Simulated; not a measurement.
# TlCl (model cell, started as layered BN type): phonons and vibrational spectra, part 3 of 3

How does TlCl (model cell, started as layered BN type) vibrate, and is this structure a minimum?

DFT PBEsol, scalar-relativistic, plane waves, PAW; PAW set soft_1.

So far. Step 6 (Relaxing to small forces for the phonons, k-mesh 9×9×6): The forces vanish by symmetry and the pressure is 0.000 GPa, within the tolerances set. The cell now holds 39.03 Å³/atom. Step 7 (Linear response at the zone centre): Before it was imposed, the acoustic sum rule was missed by 9.4e-5 eV/Å² and the charge sum rule by 0.0053 e. Small misses are needed for a sound result but don't prove that mesh and cutoff are converged. The relaxed cell has a = 5.349, c = 6.300 Å (conventional setting).

The structure was built from a prototype and need not be the compound's stable phase.

## (8) Response at finite wavevector

Stability and thermal properties need the whole zone. Linear response on a 3×3×2 q mesh gives force constants as far as a supercell of that size would, and the tensors from the zone-centre run are typed in so that the long-range dipole term is interpolated apart.

input.yaml reads:

```yaml
crystal:
  lattice:
    - [5.349471983, 0.0, 0.0]
    - [-2.6747359915, 4.6327786341, 0.0]
    - [0.0, 0.0, 6.2997996171]
  atoms:
    - { symbol: Tl, position: [0.3333333333, 0.6666666667, 0.25] }
    - { symbol: Tl, position: [0.6666666667, 0.3333333333, 0.75] }
    - { symbol: Cl, position: [0.6666666667, 0.3333333333, 0.25] }
    - { symbol: Cl, position: [0.3333333333, 0.6666666667, 0.75] }
kpoints:
  mp_grid: { grid: [9, 9, 6] }
hamiltonian:
  xc: pbesol
  pseudopotentials: { kind: paw, paw: { folder: soft_1 }, xc_functional: pbe }
scf:
  occupations: { method: fixed }
output:
  eigenvalues: true
phonons:
  method: dfpt
  qmesh: [3, 3, 2]
  temperatures: { t_max: 1000, t_step: 50 }
  qpath:
    path:
      - [[0.0, 0.0, 0.0], [0.5, 0.0, 0.0], [0.33333333, 0.33333333, 0.0], [0.0, 0.0, 0.0], [0.0, 0.0, 0.5], [0.5, 0.0, 0.5], [0.33333333, 0.33333333, 0.5], [0.0, 0.0, 0.5]]
      - [[0.5, 0.0, 0.5], [0.5, 0.0, 0.0]]
      - [[0.33333333, 0.33333333, 0.5], [0.33333333, 0.33333333, 0.0]]
    npoints: 10
  non_analytic_term:
    high_frequency_dielectric_tensor: [[3.3181, 0.0, 0.0], [0.0, 3.3181, 0.0], [0.0, 0.0, 3.9962]]
    born_effective_charges:
      - { species: Tl, tensor: [[1.475, 0.0, 0.0], [0.0, 1.475, 0.0], [0.0, 0.0, 1.9695]] }
      - { species: Tl, tensor: [[1.475, 0.0, 0.0], [0.0, 1.475, 0.0], [0.0, 0.0, 1.9695]] }
      - { species: Cl, tensor: [[-1.475, 0.0, 0.0], [0.0, -1.475, 0.0], [0.0, 0.0, -1.9695]] }
      - { species: Cl, tensor: [[-1.475, 0.0, 0.0], [0.0, -1.475, 0.0], [0.0, 0.0, -1.9695]] }
    source: "zone-centre run at this cell"
```

Started as:

```console
dft run input.yaml --threads 4 --pin off --max-ram 10240MiB --backend cpu --events-out ev --progress --plain --runs-dir out
```

Numbers of over 12 decimals in the logs are rounded to 6 here.

Log:

```text
Warning: phonons: the dynamical matrix that this run interpolates holds no multipole term above the dipole-dipole one, and a site of this crystal is no centre of inversion, so its interpolated transverse optical and acoustic branches and sound speeds can stay off near Gamma, and the density of states and the thermodynamics with them. What a run solves at a wave vector of phonons.qpoints, Gamma apart, where the deck admits one, is free of this, and under fd what a larger phonons.supercell samples
[...]
Crystal: 4 atoms, lattice volume = 156.127 Å³
Basis set: ecut = 420 eV, 3039 PW (Γ), exchange–correlation on 72×72×96 points (8 copies of the dense FFT grid, shifted against one another)
Bands: 24, of which v1, the nominal top of the filled ones, is band 20 counted from 1 (19 counted from 0)
Symmetry: 24 space group operations
k-points: 48 of 486
[...]
SCF iter   1: F=—  HF=-24721.758604 eV  |F-HF|=—  |Δ(HF+E_count)|=         —  Δρ=3.62e-2  dr2=3.76e0  ethr=3.10e-3  ⟨swp⟩=5.0  Hψ=4806  notcnv=0  defer=80
[...]
SCF iter  11: F=-24720.460605 eV  HF=-24720.460605 eV  |F-HF|=3.27e-11  |Δ(HF+E_count)|=  3.27e-10  Δρ=3.04e-8  dr2=1.43e-12  ethr=1.00e-12  ⟨swp⟩=10.2  Hψ=7404  notcnv=0
SCF 1 converged in 11 iterations: F = -24720.460605 eV  dr2 = 1.43e-12
[...]
DFPT response loops at q = (0, 0, 0) (fractional): preconditioner auto → none (the input reference at scf.mixing.eps_inf says where Resta's filter doesn't serve); β = 0.50; Broyden in place of MSR1
[...]
SCF converged after 11 iterations
Free energy (F): -24720.460605 eV
[...]
Internal energy: -24720.460605 eV  (E = F + TS)
E sigma→0 (E₀):  -24720.460605 eV
Fermi energy:    2.326664 eV
[...]
--- Band table (eV; the first three rows and the last of 48) ---
  k-point 0: bands = [... 16 lower, 0.0967, 0.4665, 0.5502, 0.5502, 6.8492, 6.8492, 7.2580, 7.2580]
  k-point 1: bands = [... 16 lower, 0.1322, 0.5263, 0.5263, 0.7821, 6.8037, 6.8037, 7.1595, 7.1595]
  k-point 2: bands = [... 16 lower, 0.4554, 0.4554, 0.9280, 1.3441, 6.7443, 6.7443, 6.7523, 6.9515]
  k-point 47: bands = [... 16 lower, 0.7433, 0.7433, 2.3267, 2.3267, 5.5273, 5.5273, 7.0653, 7.0653]
--- Phonons (Γ-DFPT): 4 representative perturbations + reference (Σ response iterations 12) ---
  ASR residual: 7.421e-5 → 0.000e0 eV/Å²; symmetrization residual: 1.650e-5 eV/Å²
  ASR residual per site (eV/Å²): 2.94e-5 2.94e-5 7.42e-5 7.42e-5
[...]
--- Phonons (arbitrary-q DFPT): 6 irreducible q on the 3×3×2 mesh ---
  q = [0.0000, 0.0000, 0.0000] (star 1, of the zone-centre solve; hermiticity 2.49e-5, symmetrization 1.39e-11): -0.00 -0.00 0.00 21.24 21.24 33.07 59.62 76.69 94.76 94.76 104.30 104.30
  q = [0.0000, 0.0000, -0.5000] (star 1, 4 solved perturbations in 296 linear systems a pass and spin channel, the states on 100 of 486 k-point pairs; hermiticity 1.51e-5, symmetrization 1.99e-10): 16.71 16.71 16.71 16.71 52.73 52.73 101.65 101.65 101.65 101.65 141.12 141.12
  q = [0.0000, 0.3333, 0.0000] (star 6, 6 solved perturbations on 180 of 486 k-point pairs; hermiticity 1.56e-5, symmetrization 2.23e-8): 3.51 16.92 21.72 30.22 43.68 51.37 65.72 76.24 80.79 90.80 114.38 142.70
[...]
sum rule: each row above includes the acoustic sum rule's correction from the zone centre's row sums; it moved no ω² by more than (0.75 cm⁻¹)²
  mesh force constants: q→R imaginary residual 0.00e0; ASR residual 7.421e-5 → 0.000e0 eV/Å²; symmetrization residual 6.661e-16 eV/Å²
  interpolated dispersion: 94 rows × 12 modes
  density of states and harmonic sums: on the 15×15×10 q-mesh, interpolated from the force constants of a 3×3×2 supercell (with the dipole–dipole term of supplied tensors)
  largest difference from the sums on the solved wave vectors: F 2.37e-2 eV, S 3.27e-5 and C_V 5.96e-6 eV/K
  zero-point energy: 0.051364 eV/cell   skipped modes (ω ≤ 0): 21, of them read as no rigid motion or as one in doubt: 18 (9.600e-2 modes/cell left out, lowest -6.35 cm⁻¹)   left out of the sums: 8.11e-3 of the cell's modes: C_V's classical limit lies that fraction below 3 k_B per atom; for a crystal, a wire or a layer, F and S can be off by more, and a phonons.interpolated_qmesh denser along its periods is the remedy for the sampling
```

It took 4.5 min on 4 threads of Arm Neoverse V2, shared host; peak memory 1.8 GiB.

This step gave:

| Property | Result |
| --- | --- |
| sum-rule residual before enforcement | 7.42e-5 eV/Å² |
| lowest frequency on the path | -6.350 cm⁻¹ |
| highest frequency on the path or at a solved wavevector | 161.7 cm⁻¹ |
| lowest mode on the q mesh (acoustic modes at Γ apart) | 3.51 cm⁻¹ |

Frequencies (cm⁻¹) solved at each irreducible wavevector; negative means imaginary. Frequencies by wavevector, by row:

```
q in reciprocal lattice units  star  mode 1  mode 2  mode 3  mode 4  mode 10  mode 11  mode 12
                        0 0 0     1       0       0       0    21.2     94.8    104.3    104.3
                     0 0 -0.5     1    16.7    16.7    16.7    16.7    101.7    141.1    141.1
                   0 0.3333 0     6     3.5    16.9    21.7    30.2     90.8    114.4    142.7
                0 0.3333 -0.5     6    18.2    18.2    35.1    35.1    107.9    147.3    147.3
              0.3333 0.3333 0     2    12.2    24.8    24.8    28.8     75.1    131.2    131.2
           0.3333 0.3333 -0.5     2    25.8    25.8    34.8    34.8    111.1    148.4    148.4
```

Interpolated from a 3×3×2 q mesh, with the LO-TO term (at Γ the limit along the path; where Γ stands inside the path, tables give the limit on arrival). The phonon branches at the labelled points (cm⁻¹):

```
    point  branch 1  branch 2  branch 3  branch 4  branch 9  branch 10  branch 11  branch 12
        Γ         0         0         0        21        95         95        104        157
        M        11        21        28        31        76         81        119        137
        K        12        25        25        29        72         75        131        131
        Γ         0         0         0        21        95         95        104        157
        A        17        17        17        17       102        102        141        141
        L        22        22        36        36       109        109        148        148
        H        26        26        35        35       111        111        148        148
        A        17        17        17        17       102        102        141        141
jump to L        22        22        36        36       109        109        148        148
        M        11        21        28        31        76         81        119        137
jump to H        26        26        35        35       111        111        148        148
        K        12        25        25        29        72         75        131        131
```

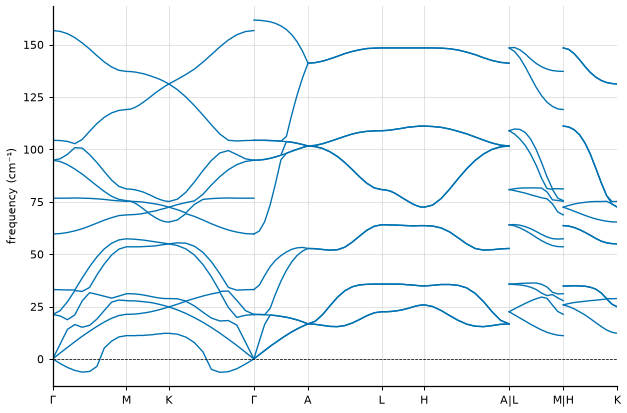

Phonon branches along the path.

The phonon density of states has structure finer than the step of the table below, so its rows give means over 10 cm⁻¹, whole bins alone (the curve runs from -7 to 161 cm⁻¹). Peaks (cm⁻¹: height): 17.0: 0.178, 35.0: 0.237, 53.0: 0.123, 81.0: 0.139, 103.0: 0.113, 147.0: 0.111.

Tetrahedra on a 15×15×10 mesh, mean over bins of 2 cm-1. Interpolated from a 3×3×2 q mesh. Phonon density of states against wavenumber; means over each step:

```
wavenumber (cm⁻¹)  phonon density of states (1/cm⁻¹/cell)
                0                                  0.0129
               10                                  0.0588
               20                                   0.136
               30                                   0.140
               40                                  0.0822
               50                                  0.0806
               60                                  0.0906
               70                                  0.0470
               80                                   0.123
               90                                  0.0894
              100                                  0.0952
              110                                  0.0609
              120                                  0.0268
              130                                  0.0272
              140                                  0.0615
              150                                  0.0626
```

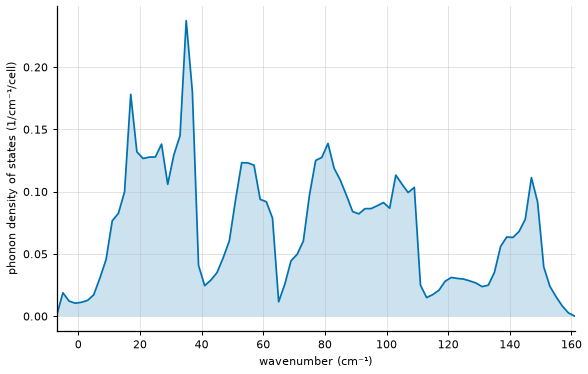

Phonon density of states, plotted against wavenumber.

The partial phonon density of states has structure finer than the step of the table below, so its rows give means over 10 cm⁻¹, whole bins alone (the curve runs from -16.3 to 176 cm⁻¹). Peaks (cm⁻¹: height): Cl 17.6: 0.0284, 81.7: 0.100, 105.9: 0.103, 147.1: 0.0889; Tl 35.7: 0.174, 55.1: 0.114.

Phonopy on the run's constants, 13x13x9 mesh, Gaussian sigma 2.0 cm-1. Interpolated from a 3×3×2 q mesh. The partial phonon density of states by wavenumber; means over each step; values in 1/cm⁻¹/cell:

```
wavenumber (cm⁻¹)       Cl       Tl
              -10   5.8e-4  0.00281
                0  0.00211  0.00997
               10   0.0119   0.0503
               20   0.0261    0.106
               30   0.0179    0.121
               40  0.00397   0.0798
               50  0.00408   0.0753
               60  0.00562   0.0840
               70   0.0389   0.0159
               80   0.0914   0.0236
               90   0.0770   0.0134
              100   0.0832  0.00914
              110   0.0623  0.00238
              120   0.0266   3.9e-4
              130   0.0269   3.0e-4
              140   0.0582  0.00202
              150   0.0588  0.00319
              160  0.00445   5.7e-4
              170   5.4e-6   9.0e-7
```

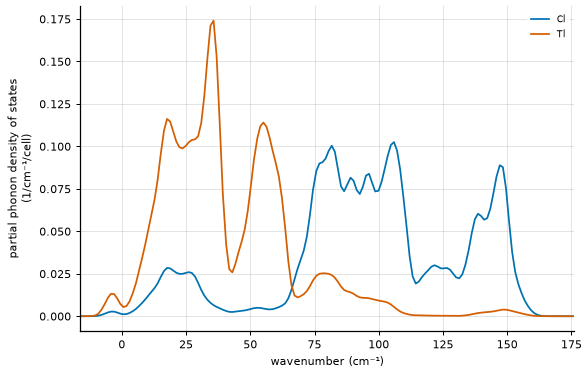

Partial phonon density of states against wavenumber.

Symmetry leaves 6 wavevectors to solve. The lowest mode among them, the acoustic zeros apart, lies at q = (0, 0.333, 0) and is real, 3.5 cm⁻¹. Between them the interpolated path dips to 6i cm⁻¹.

## (9) Isotope substitution, element Cl, natural mass 35.45 amu

An isotope changes the mass and not the force constants, so no new electronic calculation is needed; the shifts show which modes move this element.

The same force constants with the mass of Cl changed from 35.450 to 36.966 u (phonopy, no LO-TO term). Both lists are sorted by frequency; levels can cross, so a row need not hold one and the same mode. Modes under 3 cm⁻¹ are left out. Isotope shifts, by row, the first 40 of 45 rows:

```
            q  rank  natural mass (cm⁻¹)  changed mass (cm⁻¹)
        0 0 0     4                21.24                21.16
        0 0 0     5                21.24                21.16
        0 0 0     6                33.07                32.82
        0 0 0     7                59.62                58.83
        0 0 0     8                76.69                75.34
        0 0 0     9                94.76                93.13
        0 0 0    10                94.76                93.13
        0 0 0    11                104.3                102.5
        0 0 0    12                104.3                102.5
     0 0 -0.5     1                16.71                16.66
     0 0 -0.5     2                16.71                16.66
     0 0 -0.5     3                16.71                16.66
     0 0 -0.5     4                16.71                16.66
     0 0 -0.5     5                52.73                 52.7
     0 0 -0.5     6                52.73                 52.7
     0 0 -0.5     7                101.7                99.86
     0 0 -0.5     8                101.7                99.86
     0 0 -0.5     9                101.7                99.86
     0 0 -0.5    10                101.7                99.86
     0 0 -0.5    11                141.1                138.3
     0 0 -0.5    12                141.1                138.3
   0 0.3333 0     1                 3.51                 3.49
   0 0.3333 0     2                16.92                16.87
   0 0.3333 0     3                21.72                 21.6
   0 0.3333 0     4                30.22                30.07
   0 0.3333 0     5                43.68                 43.6
   0 0.3333 0     6                51.37                51.35
   0 0.3333 0     7                65.72                64.68
   0 0.3333 0     8                76.24                74.89
   0 0.3333 0     9                80.79                79.55
   0 0.3333 0    10                 90.8                89.28
   0 0.3333 0    11                114.4                112.1
   0 0.3333 0    12                142.7                  140
0 0.3333 -0.5     1                18.23                18.15
0 0.3333 -0.5     2                18.23                18.15
0 0.3333 -0.5     3                35.06                35.05
0 0.3333 -0.5     4                35.06                35.05
0 0.3333 -0.5     5                57.63                57.57
0 0.3333 -0.5     6                57.63                57.57
0 0.3333 -0.5     7                88.05                86.59
```

A mode of this element alone would shift by -2.07 %. The highest zone-centre frequency without the field goes from 104.3 to 102.5 cm⁻¹ (-1.8 %). The product of the frequency ratios over all optical modes at Γ is 0.890; the product rule, (m/m′)^(3k/2) (M′/M)^(3/2) with k = 2 such atoms and M the mass of the cell, gives 0.890.

## (10) Isotope substitution, element Tl, natural mass 204.38 amu

The same for Tl, from 204.38 to 202.97 u.

A mode of this element alone would shift by +0.35 %. The highest zone-centre frequency without the field goes from 104.3 to 104.4 cm⁻¹ (+0.1 %). The product of the frequency ratios over all optical modes at Γ is 1.012; the product rule, (m/m′)^(3k/2) (M′/M)^(3/2) with k = 2 such atoms and M the mass of the cell, gives 1.012.

## (11) Results

```yaml
space_group_after_relaxation_within_0p01_a: P6_3/mmc
volume_per_atom: 39.0 Å³
gap_on_the_k_mesh: 3.16 eV
highest_optical_mode_at_the_zone_centre_no_lo_to_term: 104 cm⁻¹
top_of_the_zone_centre_spectrum_with_the_field: 162 cm⁻¹
lowest_optical_zone_centre_mode: 21.2 cm⁻¹
mean_high_frequency_dielectric_constant: 3.54
mean_static_dielectric_constant: 10.9
largest_born_charge_third_of_the_trace: 1.64 e
lowest_mode_on_the_q_mesh_acoustic_modes_at_gamma_apart: 3.5 cm⁻¹
highest_frequency_on_the_path_or_at_a_solved_wavevector: 162 cm⁻¹
imaginary_modes_on_the_3x3x2_q_mesh: none
```

What this shows: No mode is imaginary at the 6 irreducible wavevectors solved, but between them the interpolated path dips to 6.4i cm⁻¹, so stability is not settled. Without the field, the optical modes at Γ span 21 to 104 cm⁻¹. The highest mode in this list at Γ, 104.3 cm⁻¹, is mostly motion of Cl (85 % of the kinetic energy). With the macroscopic field of the longitudinal modes the top of the zone-centre spectrum lies at 162 cm⁻¹, against 104 cm⁻¹ without it. Lattice motion raises the mean dielectric constant from 3.544 to 10.91. The strongest infrared line is at 104 cm⁻¹. Averaged over orientations, the strongest Raman line at 532 nm and 300 K is at 95 cm⁻¹. The program warns that the interpolation holds no quadrupole term, so branches close to Γ can be off in this crystal. Spin-orbit coupling is left out, which can matter for the heavy elements here. The PAW files were made for PBE and serve the other functionals too. The starting cell was built on a prototype and not taken from a measurement, so the phase need not exist. These are harmonic frequencies at zero temperature: anharmonic shifts, linewidths and thermal expansion are left out.

[Logs are printed without paths, hosts, clocks, repeated set-up lines and the standing remarks that a program may print on its own settings, such as how far it seeks lower states.]

[Hosts, paths, dates, database ids (printed as entryN), source tags and the programs' standing remarks are cut or masked in the printed files.]
